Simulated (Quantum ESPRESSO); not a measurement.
## Magnetic state of RbMnF3 from several starts

A self-consistent run ends on one state, which hangs on the start. Several orders of RbMnF3 are started in Quantum ESPRESSO and their energies compared.

Program: Quantum ESPRESSO 7.5. Level of theory: LDA; plane waves with GBRV 1.5 LDA potentials, no spin-orbit coupling. Results are calculated unless marked as measured.

**1. Set-up**

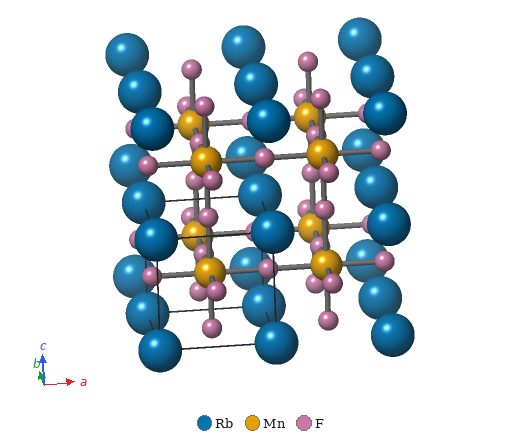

Start, viewed slightly off an axis; rubidium blue, manganese orange, fluorine pink. 2×2×2 cells are drawn. Some periodic images of atoms are drawn too.

The cell comes from Materials Project 2023-11-01, a database of computed structures, and need not be the stable phase.

**2. Start 1: ferro +**

The signs are those of the starting moments on the seeded atoms, the atoms that are given a moment.

File pw.in:

```
&CONTROL
  calculation = 'scf'
  prefix = 'pwscf'
  outdir = './tmp'
  pseudo_dir = './pseudo'
  disk_io = 'nowf'
/
&SYSTEM
  ibrav = 0
  nat = 5
  ntyp = 3
  ecutwfc = 40
  ecutrho = 280
  nbnd = 34
  occupations = 'smearing'
  smearing = 'fd'
  degauss = 0.00367493
  nspin = 2
  starting_magnetization(1) = 0
  starting_magnetization(2) = 0.3
  starting_magnetization(3) = 0
/
&ELECTRONS
  conv_thr = 1d-08
  electron_maxstep = 150
  mixing_beta = 0.3
/
ATOMIC_SPECIES
Rb     85.4678 rb_lda_v1.uspp.F.UPF
Mn     54.9380 mn_lda_v1.5.uspp.F.UPF
F      18.9984 f_lda_v1.4.uspp.F.UPF
CELL_PARAMETERS angstrom
   4.2324721400    0.0000000000    0.0000000000
   0.0000000000    4.2324721400    0.0000000000
   0.0000000000    0.0000000000    4.2324721400
ATOMIC_POSITIONS crystal
Rb      0.0000000000    0.0000000000    0.0000000000
Mn      0.5000000000    0.5000000000    0.5000000000
F       0.5000000000    0.0000000000    0.5000000000
F       0.5000000000    0.5000000000    0.0000000000
F       0.0000000000    0.5000000000    0.5000000000
K_POINTS automatic
6 6 6 0 0 0
```

Started as:

```console
$ OMP_NUM_THREADS=1 mpirun -n 4 pw.x -nk 4 -in pw.in > pw.out
```

The program printed:

```text
Program PWSCF v.7.5 starts

     Message from routine setup:
     using ibrav=0 with symmetry is DISCOURAGED, use correct ibrav instead

     K-points division:     npool     =       4
     Subspace diagonalization in iterative solution of the eigenvalue problem:

     G-vector sticks info
     --------------------
     sticks:   dense  smooth     PW     G-vecs:    dense   smooth      PW
     Sum        1433     805    241                40483    17461    2945

     Using Slab Decomposition

     bravais-lattice index     =            0
     lattice parameter (alat)  =       7.9982  a.u.
     unit-cell volume          =     511.6570 (a.u.)^3
     number of atoms/cell      =            5
     number of atomic types    =            3
     number of electrons       =        45.00
     number of Kohn-Sham states=           34
     kinetic-energy cutoff     =      40.0000  Ry
     charge density cutoff     =     280.0000  Ry
     scf convergence threshold =      1.0E-08
     mixing beta               =       0.3000
     number of iterations used =            8  plain     mixing
     Exchange-correlation=  SLA  PZ   NOGX NOGC
                           (   1   1   0   0   0   0   0)

     celldm(1)=   7.998213  celldm(2)=   0.000000  celldm(3)=   0.000000
     celldm(4)=   0.000000  celldm(5)=   0.000000  celldm(6)=   0.000000

     crystal axes: (cart. coord. in units of alat)
               a(1) = (   1.000000   0.000000   0.000000 )
               a(2) = (   0.000000   1.000000   0.000000 )
               a(3) = (   0.000000   0.000000   1.000000 )

     reciprocal axes: (cart. coord. in units 2 pi/alat)
               b(1) = (  1.000000  0.000000  0.000000 )
               b(2) = (  0.000000  1.000000  0.000000 )
               b(3) = (  0.000000  0.000000  1.000000 )

     PseudoPot. # 1 for Rb read from file:
     rb_lda_v1.uspp.F.UPF
     Pseudo is Ultrasoft + core correction, Zval =  9.0
     Generated by new atomic code, or converted to UPF format
     Using radial grid of  881 points,  6 beta functions with:
                l(1) =   0
                l(2) =   0
                l(3) =   1
                l(4) =   1
                l(5) =   2
                l(6) =   2
     Q(r) pseudized with  8 coefficients,  rinner =    1.900   1.900   1.900
                                                       1.900   1.900

     PseudoPot. # 2 for Mn read from file:
     mn_lda_v1.5.uspp.F.UPF
     Pseudo is Ultrasoft + core correction, Zval = 15.0
     Generated by new atomic code, or converted to UPF format
     Using radial grid of  859 points,  6 beta functions with:
                l(1) =   0
                l(2) =   0
                l(3) =   1
                l(4) =   1
                l(5) =   2
                l(6) =   2
     Q(r) pseudized with  8 coefficients,  rinner =    0.950   0.950   0.950
                                                       0.950   0.950

     PseudoPot. # 3 for F  read from file:
     f_lda_v1.4.uspp.F.UPF
     Pseudo is Ultrasoft, Zval =  7.0
     Generated by new atomic code, or converted to UPF format
     Using radial grid of  799 points,  4 beta functions with:
                l(1) =   0
                l(2) =   0
                l(3) =   1
                l(4) =   1
     Q(r) pseudized with  8 coefficients,  rinner =    0.950   0.950   0.950

     atomic species   valence    mass     pseudopotential
     Rb                9.00    85.46780     Rb( 1.00)
     Mn               15.00    54.93800     Mn( 1.00)
     F                 7.00    18.99840     F ( 1.00)

     Starting magnetic structure
     atomic species   magnetization
     Rb              0.000
     Mn              0.300
     F               0.000

     48 Sym. Ops., with inversion, found

   Cartesian axes

     site n.     atom                  positions (alat units)
         1        Rb     tau(   1) = (   0.0000000   0.0000000   0.0000000  )
         2        Mn     tau(   2) = (   0.5000000   0.5000000   0.5000000  )
         3        F      tau(   3) = (   0.5000000   0.0000000   0.5000000  )
         4        F      tau(   4) = (   0.5000000   0.5000000   0.0000000  )
         5        F      tau(   5) = (   0.0000000   0.5000000   0.5000000  )

     number of k points=    20  Fermi-Dirac smearing, width (Ry)=  0.0037
                       cart. coord. in units 2pi/alat
        k(    1) = (   0.0000000   0.0000000   0.0000000), wk =   0.0046296
        k(    2) = (   0.0000000   0.0000000   0.1666667), wk =   0.0277778
        k(    3) = (   0.0000000   0.0000000   0.3333333), wk =   0.0277778
        k(    4) = (   0.0000000   0.0000000  -0.5000000), wk =   0.0138889
        k(    5) = (   0.0000000   0.1666667   0.1666667), wk =   0.0555556
        [... 15 further k-points ...]

     Dense  grid:    40483 G-vectors     FFT dimensions: (  45,  45,  45)

     Smooth grid:    17461 G-vectors     FFT dimensions: (  36,  36,  36)

     Check: negative core charge=   -0.000024
     Generating pointlists ...
     new r_m :   0.2917 (alat units)  2.3329 (a.u.) for type    1
     new r_m :   0.2063 (alat units)  1.6496 (a.u.) for type    2
     new r_m :   0.2063 (alat units)  1.6496 (a.u.) for type    3

     Initial potential from superposition of free atoms

     starting charge      43.9956, renormalised to      45.0000

     negative rho (up, down):  3.348E-02 3.350E-02
     Starting wfcs are   35 randomized atomic wfcs

     Self-consistent Calculation

     iteration #  1     ecut=    40.00 Ry     beta= 0.30
     Davidson diagonalization with overlap
     ethr =  1.00E-02,  avg # of iterations =  3.9

     Threshold (ethr) on eigenvalues was too large:
     Diagonalizing with lowered threshold

     Davidson diagonalization with overlap
     ethr =  9.47E-04,  avg # of iterations =  1.2

     negative rho (up, down):  3.304E-02 3.304E-02

     total energy              =    -410.46561308 Ry
     estimated scf accuracy    <       0.43636795 Ry

     total magnetization       =     4.94 Bohr mag/cell
     absolute magnetization    =     4.94 Bohr mag/cell

     iteration #  2     ecut=    40.00 Ry     beta= 0.30
     Davidson diagonalization with overlap
     ethr =  9.70E-04,  avg # of iterations =  2.2

     negative rho (up, down):  3.290E-02 3.290E-02

     total energy              =    -410.54557203 Ry
     estimated scf accuracy    <       0.03864227 Ry

     total magnetization       =     5.00 Bohr mag/cell
     absolute magnetization    =     5.00 Bohr mag/cell

     iteration #  3     ecut=    40.00 Ry     beta= 0.30
     Davidson diagonalization with overlap
     ethr =  8.59E-05,  avg # of iterations =  1.9

     negative rho (up, down):  3.286E-02 3.287E-02

     total energy              =    -410.54622289 Ry
     estimated scf accuracy    <       0.01617386 Ry

     total magnetization       =     5.00 Bohr mag/cell
     absolute magnetization    =     5.00 Bohr mag/cell

     [... further iterations left out ...]

     iteration #  7     ecut=    40.00 Ry     beta= 0.30
     Davidson diagonalization with overlap
     ethr =  2.27E-08,  avg # of iterations =  1.9

     negative rho (up, down):  3.291E-02 3.292E-02

     total energy              =    -410.54766741 Ry
     estimated scf accuracy    <       0.00000270 Ry

     total magnetization       =     5.00 Bohr mag/cell
     absolute magnetization    =     5.00 Bohr mag/cell

     iteration #  8     ecut=    40.00 Ry     beta= 0.30
     Davidson diagonalization with overlap
     ethr =  5.99E-09,  avg # of iterations =  2.3

     negative rho (up, down):  3.291E-02 3.292E-02

     total energy              =    -410.54766781 Ry
     estimated scf accuracy    <       0.00000120 Ry

     total magnetization       =     5.00 Bohr mag/cell
     absolute magnetization    =     5.00 Bohr mag/cell

     iteration #  9     ecut=    40.00 Ry     beta= 0.30
     Davidson diagonalization with overlap
     ethr =  2.68E-09,  avg # of iterations =  2.2

     negative rho (up, down):  3.291E-02 3.291E-02

     total energy              =    -410.54766800 Ry
     estimated scf accuracy    <       0.00000008 Ry

     total magnetization       =     5.00 Bohr mag/cell
     absolute magnetization    =     5.00 Bohr mag/cell

     iteration # 10     ecut=    40.00 Ry     beta= 0.30
     Davidson diagonalization with overlap
     ethr =  1.71E-10,  avg # of iterations =  2.5

     negative rho (up, down):  3.291E-02 3.291E-02

     Magnetic moment per site  (integrated on atomic sphere of radius R)
     atom   1 (R=0.292)  charge=  7.3284  magn=  0.0003
     atom   2 (R=0.206)  charge= 12.3749  magn=  4.1587
     atom   3 (R=0.206)  charge=  6.6810  magn=  0.0837
     atom   4 (R=0.206)  charge=  6.6810  magn=  0.0837
     atom   5 (R=0.206)  charge=  6.6810  magn=  0.0837

     End of self-consistent calculation

     [... lines left out ...]
     the Fermi energy is     8.0893 ev

!    total energy              =    -410.54766802 Ry
     estimated scf accuracy    <          8.6E-09 Ry
     smearing contrib. (-TS)   =      -0.00000004 Ry
     internal energy E=F+TS    =    -410.54766798 Ry

     The total energy is F=E-TS. E is the sum of the following terms:
     one-electron contribution =    -240.50261320 Ry
     hartree contribution      =     141.26021088 Ry
     xc contribution           =     -67.03692113 Ry
     ewald contribution        =    -244.26834454 Ry

     total magnetization       =     5.00 Bohr mag/cell
     absolute magnetization    =     5.00 Bohr mag/cell

     convergence has been achieved in  10 iterations

=------------------------------------------------------------------------------=
   JOB DONE.
=------------------------------------------------------------------------------=
```

Run time: 12 s. Hardware: 4 MPI ranks of Intel Xeon Platinum 8488C (Sapphire Rapids), shared host; peak memory 0.48 GiB.

Spin moment in the atom's sphere by atom:

| atom | spin moment in the atom's sphere (μB) |
| --- | --- |
| Rb1 | 0.00 |
| Mn2 | 4.16 |
| F3 | 0.08 |
| F4 | 0.08 |
| F5 | 0.08 |

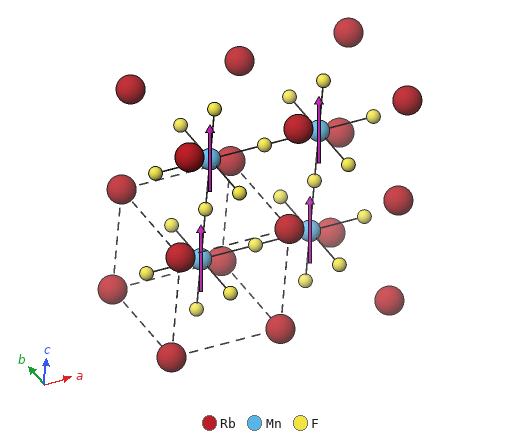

Spin moment in the atom's sphere as arrows, the longest 4.16 μB. Up and down stand for the sign. Arrows give size and sign along the axis of quantisation, drawn up and down the page. 2×1×2 cells are drawn. Some periodic images of atoms are drawn too.

Read from the output:

- smearing term TS: 5.10e-7 eV
- magnetization: 5 μB
- absolute magnetization: 5.004 μB
- final state: ferromagnetic

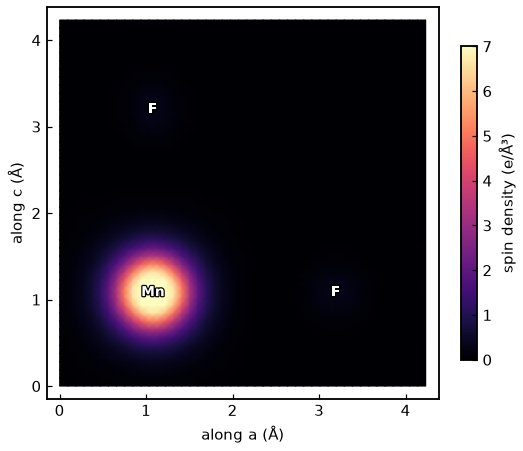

Spin density in the ac plane at fractional y = 0.500, with atoms of Mn and F within 0.2 Å of it. The map starts off the cell's origin, so that atoms lie inside it.

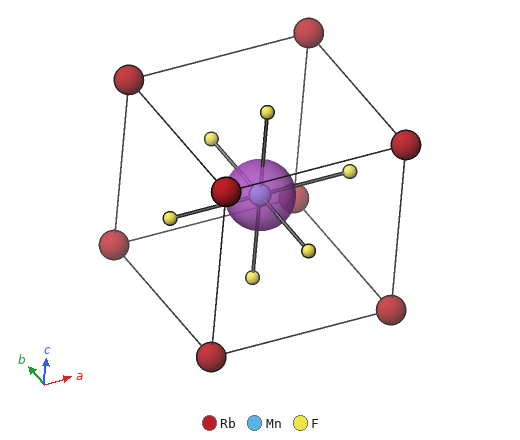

Surface of spin density = 0.57 e/Å³, which holds about 70 % of the integral of its size.

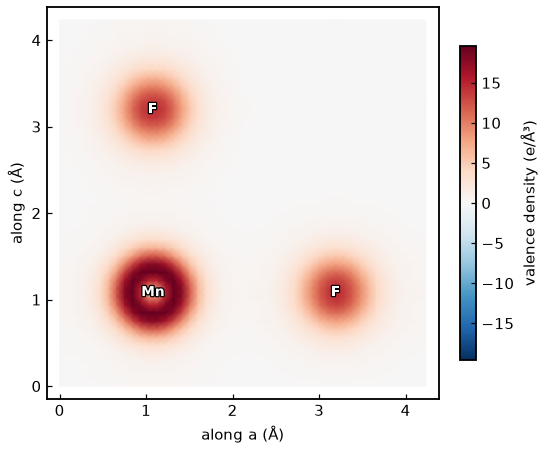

Valence density in the ac plane at fractional y = 0.500, with atoms of Mn and F within 0.2 Å of it. It is the smooth field of the valence electrons, not physical close to the nuclei. The map starts off the cell's origin, so that atoms lie inside it.

(Continued in part 2 of 2.)

[Logs and program files are shortened in this print: banners, set-up blocks, solver, clock and traceback lines can be left out without a mark of their own.]

[Logs are printed without paths, hosts, clocks, repeated set-up lines and the standing remarks that a program may print on its own settings, such as how far it seeks lower states.]

[Hosts, paths, dates, database ids (printed as entryN), source tags and the programs' standing remarks are cut or masked in the printed files.]

[Where a cell is said to come from a database of computed structures, the database is the Materials Project.]
